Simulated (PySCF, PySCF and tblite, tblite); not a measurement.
# CH15NOSi5: conformers and averaged spectra, part 3 of 3

PySCF and tblite. Atoms count from 0. The steps go on from the part before.

### Step 6. Shieldings, conformer 3: PBE0/6-31G*

Job settings and geometry (Å):

```
{"job": {"xc": "PBE0", "basis": "6-31G*", "kind": "nmr", "pop": false}, "charge": 0, "multiplicity": 1}
O      0.143170     2.004127     0.613717
Si    -0.768412     0.698051     0.181722
Si    -2.402488     1.425895    -1.301779
Si    -1.405377    -0.418556     2.119179
N      0.402251    -0.256652    -0.705942
Si     0.029756    -1.779281    -1.421236
C      1.802311     0.148905    -0.717011
Si     2.779436    -0.342965     0.841144
H     -0.232625     2.729120     1.101805
H     -1.972172     1.887664    -2.627836
H     -3.416102     0.391760    -1.531947
H     -3.136507     2.571146    -0.733197
H     -2.277790    -1.558260     1.815885
H     -2.206213     0.469730     2.981480
H     -0.346983    -0.933116     2.999262
H      0.548327    -1.784929    -2.793148
H     -1.428910    -1.874826    -1.390885
H      0.631583    -2.894057    -0.677177
H      2.281646    -0.283876    -1.599795
H      1.845901     1.233257    -0.837982
H      2.697798    -1.792299     1.044463
H      2.250668     0.336240     2.024802
H      4.175979     0.049905     0.624557
```

Standard output:

```text
coarse grid: 20656 points
cycle   1  E = -1623.6762622132  dE =  3.834e-01  |g| = 7.664e-01  |ddm| = 4.138e+00
cycle   2  E = -1623.4512609497  dE =  2.250e-01  |g| = 1.280e+00  |ddm| = 2.161e+00
cycle   3  E = -1623.7942580820  dE = -3.430e-01  |g| = 6.761e-02  |ddm| = 1.611e+00
cycle   4  E = -1623.7954796134  dE = -1.222e-03  |g| = 1.942e-02  |ddm| = 1.489e-01
cycle   5  E = -1623.7956086944  dE = -1.291e-04  |g| = 5.663e-03  |ddm| = 3.952e-02
cycle   6  E = -1623.7956176358  dE = -8.941e-06  |g| = 1.439e-03  |ddm| = 8.160e-03
final grid: 173624 points
cycle   7  E = -1623.6886907641  dE = -1.250e-05  |g| = 8.480e-03  |ddm| = 2.343e-02
cycle   8  E = -1623.6886656040  dE =  2.516e-05  |g| = 1.342e-02  |ddm| = 2.235e-02
cycle   9  E = -1623.6887077877  dE = -4.218e-05  |g| = 9.457e-04  |ddm| = 1.439e-02
cycle  10  E = -1623.6887079972  dE = -2.095e-07  |g| = 1.391e-04  |ddm| = 1.054e-03
cycle  11  E = -1623.6887080014  dE = -4.246e-09  |g| = 4.363e-05  |ddm| = 1.795e-04
cycle  12  E = -1623.6887080018  dE = -3.920e-10  |g| = 2.310e-05  |ddm| = 7.108e-05
converged SCF energy = -1623.6887080018

GIAO shielding tensors (ppm)
atom      isotropic    diamagn.    paramagn.     s11        s22        s33       span
  0 O      300.539     392.273     -91.734    253.597    279.726    368.294    114.698
  1 Si     387.191     880.297    -493.106    352.892    400.529    408.151     55.259
  2 Si     504.260     883.256    -378.996    487.069    504.753    520.958     33.889
  3 Si     504.743     884.684    -379.941    486.399    504.040    523.791     37.392
  4 N      268.255     323.838     -55.583    230.010    271.227    303.528     73.519
  5 Si     445.693     884.752    -439.060    395.239    437.463    504.376    109.137
  6 C      167.980     243.399     -75.419    142.431    159.601    201.909     59.478
  7 Si     465.726     882.556    -416.830    441.399    462.854    492.926     51.527
  8 H       31.772      29.980       1.791     23.768     27.139     44.409     20.641
  9 H       28.812      30.832      -2.020     25.509     27.177     33.751      8.242
 10 H       28.902      31.015      -2.113     25.644     27.477     33.584      7.940
 11 H       28.945      30.231      -1.286     25.697     26.996     34.143      8.445
 12 H       28.952      31.809      -2.856     25.925     27.413     33.518      7.593
 13 H       28.944      30.835      -1.891     25.845     26.801     34.185      8.340
 14 H       28.726      32.055      -3.329     25.189     27.915     33.074      7.884
 15 H       27.663      31.288      -3.625     23.995     25.464     33.529      9.534
 16 H       27.454      32.856      -5.402     23.717     27.082     31.562      7.844
 17 H       27.388      31.953      -4.565     23.523     25.953     32.689      9.166
 18 H       30.066      30.626      -0.560     24.685     29.641     35.872     11.186
 19 H       28.626      30.448      -1.822     23.431     28.525     33.922     10.491
 20 H       28.120      31.107      -2.987     24.796     27.076     32.487      7.691
 21 H       28.061      31.436      -3.375     24.212     28.585     31.385      7.173
 22 H       28.439      29.441      -1.002     25.060     25.650     34.607      9.547
```

Wall time 51 s (1 thread of Arm Neoverse N1, shared host); peak memory 0.84 GiB.

Key values: HOMO -6.12 eV, LUMO -0.63 eV; dipole 1.12 D.

### Step 7. Shieldings, conformer 4: PBE0/6-31G*

Job settings and geometry (Å):

```
{"job": {"xc": "PBE0", "basis": "6-31G*", "kind": "nmr", "pop": false}, "charge": 0, "multiplicity": 1}
O     -0.801186    -0.689737     1.826825
Si    -1.010622    -0.006568     0.345660
Si    -1.199013     2.297528     0.575175
Si    -2.878549    -1.164472    -0.361748
N      0.411832    -0.343199    -0.642245
Si     0.745902    -1.852396    -1.412722
C      1.513102     0.611813    -0.638281
Si     2.651191     0.514988     0.888703
H     -0.032934    -0.544175     2.374863
H     -1.191040     3.042686    -0.689718
H     -2.478010     2.624968     1.216132
H     -0.179056     2.950682     1.413766
H     -4.074737    -0.498389     0.172933
H     -2.986326    -2.561262     0.070592
H     -3.057594    -1.176753    -1.818350
H      1.268969    -1.544760    -2.748920
H     -0.511553    -2.586776    -1.473531
H      1.763281    -2.623790    -0.681597
H      2.115317     0.451518    -1.537513
H      1.106895     1.626729    -0.721030
H      3.803398     1.385029     0.651375
H      3.091564    -0.861549     1.118324
H      1.924416     0.974869     2.081384
```

Standard output:

```text
coarse grid: 20656 points
cycle   1  E = -1623.6852070445  dE =  3.834e-01  |g| = 7.563e-01  |ddm| = 4.118e+00
cycle   2  E = -1623.5051263665  dE =  1.801e-01  |g| = 1.199e+00  |ddm| = 2.212e+00
cycle   3  E = -1623.7990843108  dE = -2.940e-01  |g| = 7.411e-02  |ddm| = 1.643e+00
cycle   4  E = -1623.8000052428  dE = -9.209e-04  |g| = 4.568e-02  |ddm| = 1.504e-01
cycle   5  E = -1623.8004566817  dE = -4.514e-04  |g| = 1.382e-02  |ddm| = 5.420e-02
cycle   6  E = -1623.8005028769  dE = -4.620e-05  |g| = 2.745e-03  |ddm| = 1.936e-02
cycle   7  E = -1623.8005047831  dE = -1.906e-06  |g| = 6.739e-04  |ddm| = 3.608e-03
final grid: 173624 points
cycle   8  E = -1623.6932061473  dE = -1.774e-05  |g| = 7.193e-03  |ddm| = 2.481e-02
cycle   9  E = -1623.6931869983  dE =  1.915e-05  |g| = 1.156e-02  |ddm| = 1.796e-02
cycle  10  E = -1623.6932186455  dE = -3.165e-05  |g| = 9.886e-04  |ddm| = 1.167e-02
cycle  11  E = -1623.6932188699  dE = -2.244e-07  |g| = 1.562e-04  |ddm| = 9.506e-04
cycle  12  E = -1623.6932188756  dE = -5.723e-09  |g| = 4.265e-05  |ddm| = 2.322e-04
cycle  13  E = -1623.6932188762  dE = -6.103e-10  |g| = 9.817e-06  |ddm| = 8.137e-05
converged SCF energy = -1623.6932188762

GIAO shielding tensors (ppm)
atom      isotropic    diamagn.    paramagn.     s11        s22        s33       span
  0 O      261.507     394.562    -133.054    226.524    246.891    311.108     84.585
  1 Si     379.297     880.633    -501.336    363.030    378.537    396.324     33.294
  2 Si     501.498     884.401    -382.904    492.239    499.595    512.659     20.419
  3 Si     494.701     883.216    -388.516    480.740    493.248    510.114     29.374
  4 N      226.066     324.071     -98.005    170.894    246.713    260.591     89.697
  5 Si     434.921     884.723    -449.802    388.668    414.383    501.711    113.043
  6 C      160.998     245.629     -84.632    140.373    142.725    199.895     59.522
  7 Si     460.101     883.295    -423.194    430.241    454.412    495.650     65.409
  8 H       30.801      31.879      -1.078     23.646     27.785     40.973     17.328
  9 H       28.922      31.667      -2.745     25.779     26.922     34.066      8.287
 10 H       28.949      30.602      -1.653     25.542     26.952     34.354      8.813
 11 H       28.691      31.926      -3.235     24.934     27.903     33.236      8.303
 12 H       28.820      29.941      -1.121     25.168     27.166     34.126      8.958
 13 H       28.572      30.610      -2.039     25.200     26.622     33.893      8.692
 14 H       28.878      30.933      -2.055     25.588     27.193     33.853      8.265
 15 H       27.497      31.272      -3.775     23.933     25.386     33.173      9.240
 16 H       27.332      32.496      -5.164     22.431     28.187     31.377      8.946
 17 H       27.130      31.493      -4.363     23.078     25.771     32.540      9.461
 18 H       29.552      31.491      -1.939     24.646     28.817     35.193     10.547
 19 H       29.423      32.519      -3.096     24.644     29.989     33.636      8.993
 20 H       28.317      29.908      -1.591     24.851     25.551     34.548      9.697
 21 H       28.061      31.240      -3.179     24.571     27.124     32.489      7.917
 22 H       28.485      32.403      -3.918     24.947     28.839     31.668      6.721
```

Run time: 51 s. Hardware: 1 thread of Arm Neoverse N1, shared host; peak memory 0.89 GiB.

In short: HOMO -6.69 eV, LUMO -0.50 eV; dipole 2.06 D.

### Step 8. Boltzmann average: properties at PBE0/6-31G*

Job settings and geometry (Å):

```
{"job": {"study": "conf", "smiles": "O[Si]([SiH3])([SiH3])N([SiH3])C[SiH3]", "search": {"seed": 2310, "n_embed": 150, "ff_keep": 22, "window": 3.0, "nmax": 10, "temps": [150, 200, 250, 298.15, 400], "t_ref": 298.15, "order": 0.001}, "level": {"nmr": {"xc": "PBE0", "basis": "6-31G*"}}, "kind": "conf"}, "charge": 0, "multiplicity": 1}
O     -0.801186    -0.689737     1.826825
Si    -1.010622    -0.006568     0.345660
Si    -1.199013     2.297528     0.575175
Si    -2.878549    -1.164472    -0.361748
N      0.411832    -0.343199    -0.642245
Si     0.745902    -1.852396    -1.412722
C      1.513102     0.611813    -0.638281
Si     2.651191     0.514988     0.888703
H     -0.032934    -0.544175     2.374863
H     -1.191040     3.042686    -0.689718
H     -2.478010     2.624968     1.216132
H     -0.179056     2.950682     1.413766
H     -4.074737    -0.498389     0.172933
H     -2.986326    -2.561262     0.070592
H     -3.057594    -1.176753    -1.818350
H      1.268969    -1.544760    -2.748920
H     -0.511553    -2.586776    -1.473531
H      1.763281    -2.623790    -0.681597
H      2.115317     0.451518    -1.537513
H      1.106895     1.626729    -0.721030
H      3.803398     1.385029     0.651375
H      3.091564    -0.861549     1.118324
H      1.924416     0.974869     2.081384
```

Standard output:

```text
conformer  sym    E(xTB)   E(DFT)   G(298.15 K)  weight  dipole/D
    1     C1      0.000    3.190    2.015   0.0315    1.846
    2     C1      0.286    4.104    3.991   0.0011    2.146
    3     C1      1.180    3.003    2.191   0.0234    1.124
    4     C1      1.258    0.000    0.000   0.9440    2.059

mean shielding (ppm) by class
class atoms           150 K      200 K      250 K   298.15 K      400 K
  0 O  0             261.53    261.728    262.335    263.381    266.513
  1 Si 1            379.301    379.339    379.455    379.655    380.259
  2 Si 2,3          498.101    498.119    498.172     498.26    498.516
  3 N  4            226.093    226.322    227.023    228.232    231.846
  4 Si 5            434.929    434.996    435.203    435.562    436.637
  5 C  6            161.003    161.045    161.174    161.396     162.06
  6 Si 7            460.104    460.132    460.215     460.36      460.8
  7 H  8             30.802     30.804      30.81     30.821     30.853
  8 H  9,10,11       28.805     28.805     28.806     28.807     28.809
  9 H  15,16,17       27.32     27.321     27.325     27.332     27.353
 10 H  18,19         29.487     29.487     29.485     29.483     29.475
 11 H  20,21,22      28.288     28.288     28.288     28.287     28.287
```

The search (ETKDG, MMFF94s, GFN2-xTB) embedded 150 structures, kept 7 distinct ones after the force field and 5 after xTB; 4 were carried on (window 3.0 kcal/mol at the search's own energies). Energies: PBE0/6-31G* with D3(BJ).

The conformers at 298 K:

```
no.  group  mirror pair  ΔE xTB  ΔE DFT    ΔG  weight (%)  μ (D)  H8–O0–Si1–Si2 (°)  Si2–Si1–N4–Si5 (°)  Si1–N4–C6–Si7 (°)     A, B, C (GHz)
  1     C1          yes    0.00    3.19  2.02         3.1   1.85               -175                 -71                 86  0.92, 0.58, 0.54
  2     C1          yes    0.29    4.10  3.99         0.1   2.15                -55                 -62                 76  0.94, 0.63, 0.52
  3     C1          yes    1.18    3.00  2.19         2.3   1.12                 65                 -67                 80  0.94, 0.60, 0.54
  4     C1          yes    1.26    0.00  0.00        94.4   2.06                -65                -164                 78  0.93, 0.67, 0.48
```

Energies in kcal/mol. ΔG holds xTB vibrations and rotation, symmetry numbers and mirror pairs.

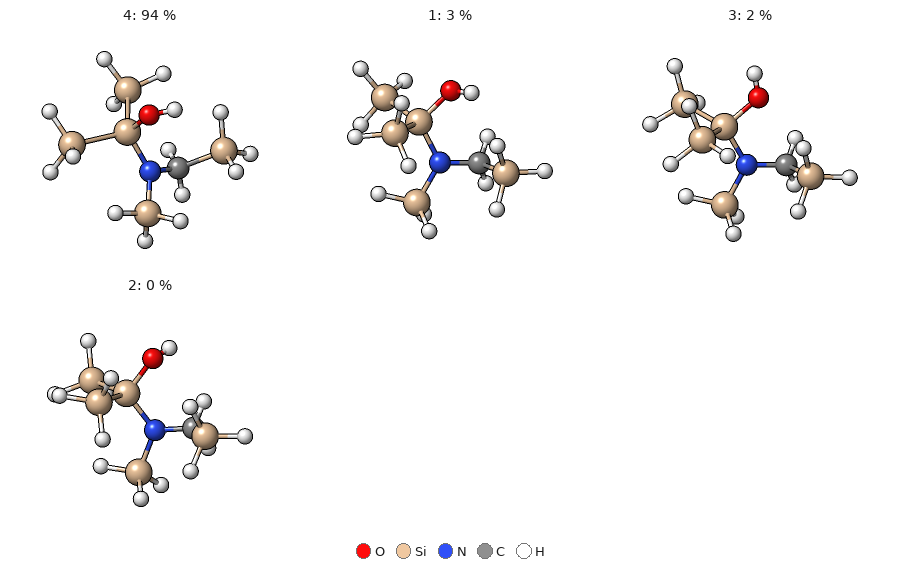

The conformers with their weights.

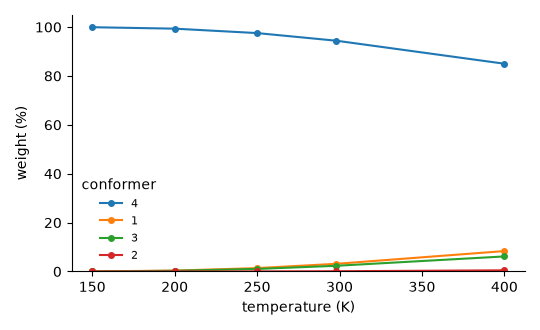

Weights against temperature.

How the weights hang on the way they are made:

```
                                  scheme    4   1   3   2  mean μ (D)
                         DFT free energy   94   3   2   0        2.03
            DFT energy, symmetry counted   99   0   1   0        2.05
                        DFT energy alone   99   0   1   0        2.05
            xTB energy, symmetry counted    6  53   7  33        1.91
                         xTB free energy    1  84   6   9        1.83
                   lowest conformer only  100   0   0   0        2.06
                           equal weights   25  25  25  25        1.79
conformers found from three starts alone    0  56  42   2        1.55
```

Shifts against references run at the same level ($^{13}$C TMS 196.4, $^{15}$N NH3 261.4, $^{29}$Si TMS 415.5, $^{1}$H TMS 32.41, $^{17}$O H2O 326.0 ppm of shielding), by class of atoms, at 298 K:

```
                  atoms                                environment  no. 4  no. 1  no. 3  average
                     C6                 sp3 CH2 bonded to N and Si   35.4   28.1   28.4     35.0
          H15, H16, H17          hydrogen on a silicon bonded to N   5.09   4.85   4.91     5.08
          H20, H21, H22          hydrogen on a silicon bonded to C   4.12   4.07   4.20     4.12
H9, H10, H11 and 3 more         hydrogen on a silicon bonded to Si   3.61   3.62   3.53     3.61
               H18, H19  hydrogen on an sp3 CH2 bonded to N and Si   2.92   2.98   3.07     2.93
                     H8         hydrogen on an oxygen bonded to Si   1.61   1.71   0.64     1.59
                     O0                     oxygen bonded to Si, H   64.4   34.9   25.4     62.6
                    Si1               silicon bonded to N, O, 2 Si   36.2   30.9   28.3     35.8
                    Si5                   silicon bonded to N, 3 H  -19.4  -31.4  -30.2    -20.1
                    Si7                   silicon bonded to C, 3 H  -44.6  -48.4  -50.2    -44.9
               Si2, Si3                  silicon bonded to Si, 3 H  -82.6  -83.1  -89.0    -82.8
                     N4                 nitrogen bonded to C, 2 Si   35.4   -1.1   -6.8     33.2
```

Effective distances for nuclear Overhauser effects, ⟨r⁻⁶⟩^(−1/6) over all pairs of two classes (Å): H8···H20 2.92; H18···H20 3.15; H15···H18 3.17; H9···H18 3.66; H15···H20 3.93; H8···H18 3.96; H8···H9 4.23.

### Step 9. Summary of results

This closing draws on all 3 parts.

```
                               quantity                                                value
                             conformers  4; the first in weight is no. 4 (C1), 94 % at 298 K
                root-mean-square dipole                                               2.04 D
 averaged $^{13}$C shifts (PBE0/6-31G*)                                             35.0 ppm
  averaged $^{1}$H shifts (PBE0/6-31G*)                     5.08, 4.12, 3.61, 2.93, 1.59 ppm
averaged $^{29}$Si shifts (PBE0/6-31G*)                        35.8, -20.1, -44.9, -82.8 ppm
```

Conformer 4 leads with 94 % at 298 K, and its share goes from 100 % at 150 K to 85 % at 400 K. xTB puts no. 1 lowest, DFT no. 4. Protons on O, N, S or Se exchange and bind to solvent, so their values hold for the lone molecule only.
